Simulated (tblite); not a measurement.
## Geometry relaxation of C$_{4}$H$_{11}$NOSi$_{2}$

C$_{4}$H$_{11}$NOSi$_{2}$, computed with GFN2-xTB geometry optimisation, gas phase (tblite 0.8.0).

It belongs to a series of runs on one base structure; here: H on Si replaced by CHO.

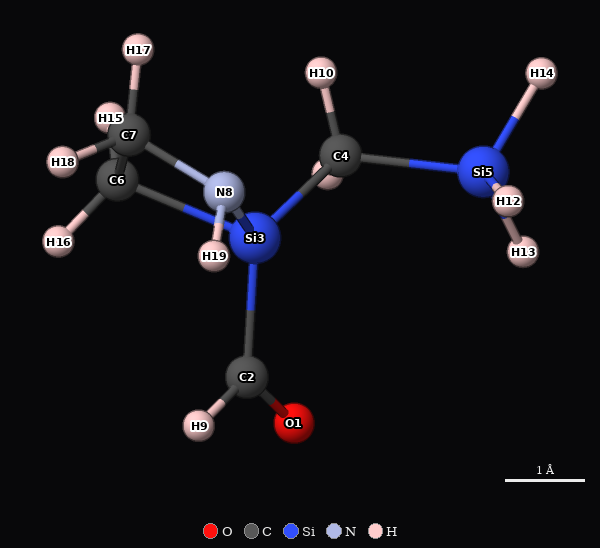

Figure 1. The structure as given in the input (ball-and-stick view, seen at a tilt; atoms are numbered from 1 in the order of the input).

## Input file
```
{"job": {"kind": "relax", "xc": "GFN2-xTB", "basis": "xTB"}, "charge": 0, "multiplicity": 1}
O      0.233400    -3.008900    -0.461200
C     -0.521600    -2.163000    -0.004200
Si    -0.235900    -0.378400    -0.051400
C      1.307600     0.266600    -0.827000
Si     2.840500     0.009600     0.197400
C     -1.709900     0.455200    -0.922500
C     -1.937000     1.354900     0.261200
N     -1.046900     0.638300     1.157100
H     -1.418600    -2.536700     0.503500
H      1.194100     1.348500    -0.984500
H      1.471900    -0.224300    -1.809600
H      2.610400    -0.019500     1.633800
H      3.444500    -1.251400    -0.230900
H      3.841700     1.076300    -0.075600
H     -1.403100     1.019100    -1.822600
H     -2.501300    -0.269500    -1.132300
H     -1.663400     2.403900     0.112900
H     -2.993100     1.254400     0.594700
H     -1.523100     0.034200     1.868900
```

The first line tells a small driver script what to run in tblite; the rest is the geometry in Å.

Run as:
```bash
OMP_NUM_THREADS=1 python <driver script> task.json out
```

## Log
```
step      E/eV     max force
  0    -667.31263    2.962
  1    -667.60790    2.420
  2    -667.69576    1.560
  3    -667.77063    0.663
  4    -667.83261    0.496
  5    -667.86304    0.559
  6    -667.89982    0.554
  7    -667.92645    0.394
  8    -667.95054    0.429
  9    -667.97156    0.429
 10    -667.99327    0.324
 11    -668.01313    0.346
 12    -668.03081    0.352
 13    -668.04814    0.392
 14    -668.06514    0.326
 15    -668.08031    0.573
 16    -668.08597    0.912
 17    -668.10649    0.556
 18    -668.12052    0.478
 19    -668.13737    0.620
 20    -668.15044    0.353
 21    -668.16099    0.680
 22    -668.17030    0.321
 23    -668.17556    0.182
 24    -668.18211    0.216
 25    -668.18829    0.184
 26    -668.19452    0.175
 27    -668.20170    0.150
 28    -668.20657    0.136
 29    -668.20881    0.358
 30    -668.21099    0.117
 31    -668.21306    0.087
 32    -668.21744    0.109
 33    -668.21916    0.110
 34    -668.22219    0.108
 35    -668.22420    0.094
 36    -668.22626    0.111
 37    -668.22791    0.114
 38    -668.22969    0.123
 39    -668.23159    0.146
 40    -668.23360    0.138
 41    -668.23548    0.093
 42    -668.23719    0.086
 43    -668.23884    0.084
 44    -668.24064    0.105
 45    -668.24256    0.108
 46    -668.24431    0.088
 47    -668.24578    0.100
 48    -668.24724    0.096
 49    -668.24903    0.108
 50    -668.25123    0.131
 51    -668.25345    0.108
 52    -668.25517    0.073
 53    -668.25637    0.068
 54    -668.25744    0.079
 55    -668.25865    0.079
 56    -668.25989    0.075
 57    -668.26098    0.085
 58    -668.26186    0.075
 59    -668.26260    0.077
 60    -668.26325    0.064
 61    -668.26375    0.047
 62    -668.26407    0.043
 63    -668.26429    0.034
 64    -668.26450    0.040
 65    -668.26477    0.059
 66    -668.26508    0.058
 67    -668.26528    0.031
 68    -668.26537    0.018
 69    -668.26542    0.019
 70    -668.26551    0.029
 71    -668.26563    0.040
 72    -668.26579    0.038
 73    -668.26594    0.025
 74    -668.26606    0.026
 75    -668.26616    0.023
 76    -668.26626    0.025
 77    -668.26637    0.023
 78    -668.26647    0.020
 79    -668.26656    0.021
 80    -668.26666    0.022
 81    -668.26678    0.026
 82    -668.26689    0.033
 83    -668.26699    0.031
 84    -668.26709    0.024
 85    -668.26722    0.026
 86    -668.26737    0.030
 87    -668.26750    0.035
 88    -668.26765    0.037
 89    -668.26783    0.034
 90    -668.26808    0.035
 91    -668.26834    0.037
 92    -668.26854    0.036
 93    -668.26866    0.032
 94    -668.26877    0.025
 95    -668.26889    0.027
 96    -668.26898    0.017
 97    -668.26901    0.009
```

## Trajectory as extended XYZ (Å, eV, eV/Å), 6 of the 98 frames kept, from step=0 to step=97
```
19
Properties=species:S:1:pos:R:3:forces:R:3 step=0 energy=-667.31263
O     0.2334   -3.0089   -0.4612   -0.3330   0.5580   0.1350
C    -0.5216   -2.1630   -0.0042    0.7610  -2.8620   0.0670
Si   -0.2359   -0.3784   -0.0514   -0.9640   2.3090  -0.1920
C     1.3076    0.2666   -0.8270    0.5720   0.4990  -0.8710
Si    2.8405    0.0096    0.1974    1.3760  -0.0560   0.2550
C    -1.7099    0.4552   -0.9225    0.2250   0.2230  -2.3090
C    -1.9370    1.3549    0.2612   -1.4550  -1.0630   0.1770
N    -1.0469    0.6383    1.1571    0.6880  -1.1010   2.3580
H    -1.4186   -2.5367    0.5035   -0.5330  -0.0330   0.1070
H     1.1941    1.3485   -0.9845   -0.0650  -0.3420  -0.1660
H     1.4719   -0.2243   -1.8096   -0.2160   0.4140   0.5170
H     2.6104   -0.0195    1.6338   -0.1240   0.0260   0.1360
H     3.4445   -1.2514   -0.2309    0.0050  -0.0730   0.0740
H     3.8417    1.0763   -0.0756   -0.2800  -0.1820   0.0320
H    -1.4031    1.0191   -1.8226   -0.5840  -0.4600   0.1280
H    -2.5013   -0.2695   -1.1323   -0.1040   0.6230  -0.1270
H    -1.6634    2.4039    0.1129    0.0740  -0.3450   0.2090
H    -2.9931    1.2544    0.5947    0.5290   0.5680  -0.0070
H    -1.5231    0.0342    1.8689    0.4290   1.2950  -0.5250
19
Properties=species:S:1:pos:R:3:forces:R:3 step=19 energy=-668.13737
O     0.3654   -3.0833   -0.3626    0.0780   0.1020  -0.0630
C    -0.4715   -2.2865   -0.0251    0.0110  -0.0810   0.1030
Si   -0.3572   -0.3802   -0.2395    0.0940  -0.0380   0.0680
C     1.3441    0.2568   -0.8068    0.1140   0.0150  -0.0080
Si    2.9193   -0.0368    0.2353   -0.0050  -0.0820   0.0720
C    -1.8345    0.5205   -1.0653   -0.1310   0.1480   0.0300
C    -2.0424    1.2590    0.2581    0.0390   0.0570   0.1320
N    -1.1531    0.4284    1.0542   -0.1540  -0.0520   0.5980
H    -1.3786   -2.6635    0.5008   -0.0230   0.0460  -0.0520
H     1.2550    1.3357   -0.9418   -0.0580   0.0210  -0.0360
H     1.5459   -0.1528   -1.7969   -0.0110  -0.0030  -0.0280
H     2.6341   -0.0027    1.6742   -0.0420   0.0090  -0.0610
H     3.5418   -1.3079   -0.1278   -0.0670  -0.0490   0.0200
H     3.8983    1.0217   -0.0651   -0.0930  -0.0040  -0.0060
H    -1.6539    1.1801   -1.9034    0.0890  -0.0010  -0.0990
H    -2.6932   -0.0974   -1.2932   -0.0410  -0.1200  -0.0980
H    -1.6776    2.2915    0.2053   -0.0730   0.0130   0.0390
H    -3.0710    1.2736    0.6349    0.0860  -0.0760  -0.0600
H    -1.1807    0.4531    2.0722    0.1850   0.0950  -0.5520
19
Properties=species:S:1:pos:R:3:forces:R:3 step=39 energy=-668.23159
O     0.5039   -2.9938   -0.3634    0.0340   0.0550   0.0330
C    -0.3883   -2.2610   -0.0206   -0.0350  -0.0260  -0.0710
Si   -0.3519   -0.3563   -0.2202    0.0440   0.0440   0.0000
C     1.3280    0.2652   -0.8464    0.0180   0.0230  -0.0010
Si    2.8417   -0.0937    0.2543    0.0180  -0.0260  -0.0120
C    -1.8368    0.5252   -1.0508   -0.0160   0.0120   0.0390
C    -2.0754    1.2259    0.2890   -0.0070   0.0060   0.0780
N    -1.1807    0.4008    1.0972    0.0460   0.0290  -0.1360
H    -1.3136   -2.6977    0.4107    0.0060  -0.0400   0.0390
H     1.2570    1.3443   -0.9905   -0.0070   0.0060  -0.0110
H     1.5176   -0.1580   -1.8334    0.0140  -0.0090   0.0400
H     2.4990   -0.0109    1.6798   -0.0140   0.0230  -0.0570
H     3.3862   -1.4109   -0.0541   -0.0140  -0.0260   0.0180
H     3.8438    0.9367   -0.0542    0.0130  -0.0300   0.0380
H    -1.5992    1.2153   -1.8528   -0.0240  -0.0400  -0.0350
H    -2.6718   -0.0952   -1.3570   -0.0120   0.0210  -0.0030
H    -1.7698    2.2759    0.2580    0.0090   0.0010   0.0240
H    -3.1035    1.1768    0.6530   -0.0320  -0.0280   0.0240
H    -0.8961    0.7207    2.0092   -0.0420   0.0050  -0.0070
19
Properties=species:S:1:pos:R:3:forces:R:3 step=58 energy=-668.26186
O     0.6926   -2.8516   -0.3051    0.0140   0.0250   0.0000
C    -0.2890   -2.2001   -0.0524    0.0030  -0.0060  -0.0100
Si   -0.3463   -0.2920   -0.2863    0.0140   0.0210  -0.0040
C     1.3534    0.2755   -0.9070   -0.0060  -0.0130   0.0290
Si    2.7866   -0.1722    0.2705   -0.0120  -0.0160  -0.0120
C    -1.8992    0.5471   -1.0400   -0.0190   0.0100   0.0190
C    -2.1193    1.2217    0.3186    0.0090  -0.0120   0.0010
N    -1.0994    0.4874    1.0551   -0.0110  -0.0220  -0.0660
H    -1.1859   -2.7189    0.3468   -0.0320   0.0230   0.0000
H     1.3417    1.3564   -1.0567    0.0070  -0.0550  -0.0510
H     1.5502   -0.1823   -1.8765    0.0230   0.0670   0.0260
H     2.3610    0.0346    1.6601    0.0090  -0.0120  -0.0110
H     3.2255   -1.5449    0.0578   -0.0240  -0.0060   0.0190
H     3.9065    0.7384    0.0022    0.0100   0.0160  -0.0180
H    -1.7131    1.2519   -1.8435    0.0030  -0.0060   0.0160
H    -2.7280   -0.0878   -1.3337    0.0220  -0.0400   0.0150
H    -1.9215    2.2980    0.2827   -0.0190  -0.0260   0.0320
H    -3.1139    1.0586    0.7452    0.0270   0.0310  -0.0270
H    -0.8118    0.7894    1.9699   -0.0180   0.0190   0.0420
19
Properties=species:S:1:pos:R:3:forces:R:3 step=78 energy=-668.26647
O     0.7026   -2.8283   -0.2862   -0.0090  -0.0030   0.0030
C    -0.2832   -2.1727   -0.0624   -0.0070   0.0180   0.0020
Si   -0.3308   -0.2638   -0.2879   -0.0070   0.0030  -0.0170
C     1.3716    0.2889   -0.9109    0.0010  -0.0070   0.0030
Si    2.7944   -0.1814    0.2693    0.0020   0.0080   0.0000
C    -1.9031    0.5431   -1.0353   -0.0030   0.0010   0.0120
C    -2.1309    1.2151    0.3220    0.0070  -0.0040   0.0100
N    -1.1056    0.4881    1.0563    0.0110  -0.0030   0.0130
H    -1.1979   -2.6829    0.3095    0.0060  -0.0050  -0.0110
H     1.3791    1.3656   -1.0803   -0.0090  -0.0050   0.0120
H     1.5663   -0.1764   -1.8761    0.0080   0.0050  -0.0030
H     2.3745    0.0547    1.6554    0.0110   0.0020   0.0000
H     3.1872   -1.5709    0.0830   -0.0030  -0.0020   0.0060
H     3.9362    0.6971   -0.0183    0.0000  -0.0050  -0.0090
H    -1.7540    1.2467   -1.8470    0.0020  -0.0170   0.0060
H    -2.7097   -0.1300   -1.3057    0.0060   0.0090  -0.0170
H    -1.9400    2.2924    0.2951   -0.0150  -0.0040  -0.0130
H    -3.1256    1.0472    0.7438    0.0030   0.0040   0.0040
H    -0.8410    0.7765    1.9836   -0.0050   0.0050  -0.0010
19
Properties=species:S:1:pos:R:3:forces:R:3 step=97 energy=-668.26901
O     0.6883   -2.8295   -0.2532    0.0050  -0.0040  -0.0020
C    -0.3018   -2.1647   -0.0810    0.0000   0.0060   0.0030
Si   -0.3217   -0.2517   -0.2806   -0.0030  -0.0020  -0.0050
C     1.3843    0.3042   -0.8890   -0.0030  -0.0040   0.0000
Si    2.8176   -0.1860    0.2698   -0.0010   0.0050   0.0010
C    -1.9060    0.5281   -1.0305    0.0030   0.0060  -0.0020
C    -2.1491    1.1991    0.3247    0.0000   0.0000   0.0010
N    -1.0933    0.5149    1.0564   -0.0010  -0.0060  -0.0010
H    -1.2448   -2.6729    0.2160   -0.0020   0.0040   0.0050
H     1.3920    1.3847   -1.0336   -0.0030  -0.0040   0.0020
H     1.5791   -0.1391   -1.8647   -0.0040   0.0030  -0.0040
H     2.4583    0.1319    1.6560   -0.0030   0.0080   0.0010
H     3.1398   -1.5991    0.1380   -0.0020  -0.0060   0.0010
H     3.9876    0.6227   -0.0987    0.0010  -0.0010  -0.0020
H    -1.7648    1.2343   -1.8407    0.0040   0.0020  -0.0060
H    -2.7004   -0.1565   -1.3084    0.0060   0.0030   0.0000
H    -2.0007    2.2827    0.2900    0.0040   0.0000   0.0000
H    -3.1349    0.9979    0.7525   -0.0010  -0.0060   0.0050
H    -0.8392    0.8081    1.9848   -0.0030  -0.0030   0.0030
```

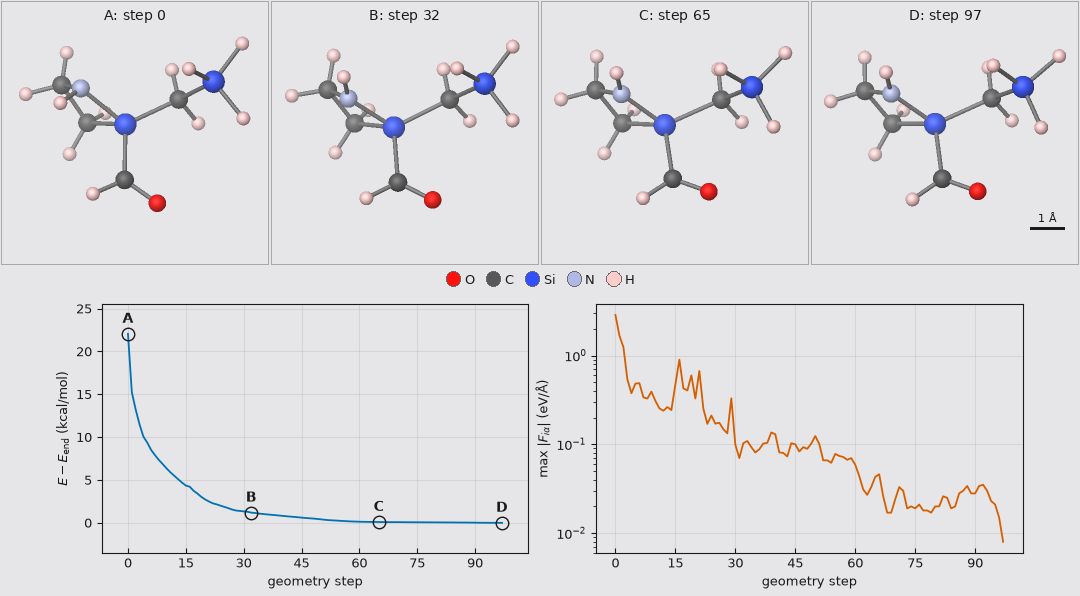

Figure 2. Frames of the relaxation (ball-and-stick view, seen at a tilt) above the curves, on which the letters mark them (steps are counted from 0).

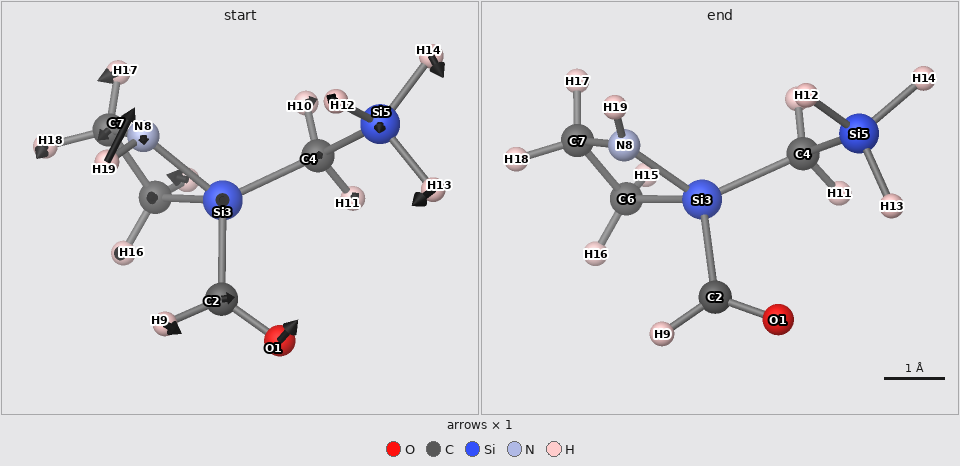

Figure 3. Before (left) and after (right) the relaxation, at one scale (ball-and-stick view, seen at a tilt). The black arrows give the displacements, at true length. H19 moves most after the best rigid fit: 1.04 Å. By element the largest moves are H 1.04 Å, O 0.53 Å, Si 0.28 Å, C 0.27 Å, N 0.17 Å. Among the contacts that change: C2–Si3 1.808 → 1.923 Å, Si3–N8 1.775 → 1.724 Å, Si3–C4 1.844 → 1.895 Å, C4–Si5 1.862 → 1.907 Å. Among the angles that change: Si3–N8–H19 109.9° → 137.1°, C4–Si3–C6 107.6° → 119.9°, C2–Si3–C4 119.2° → 108.4°. Over 97 geometry steps the energy falls by 22.1 kcal/mol. Largest force component: 2.9 eV/Å at the start, 0.008 eV/Å at the end. (Atoms are counted from 1 in the order of the input.)

## Results in brief

| quantity | value |
| --- | --- |
| outcome | converged |
| total energy | −668.2690 eV |
| hardware | 1 CPU thread, shared host |
| wall time | 1.4 s |
| peak memory | 0.18 GiB |

Hardware used: one thread of Arm Neoverse N1. The machine was shared with other jobs.
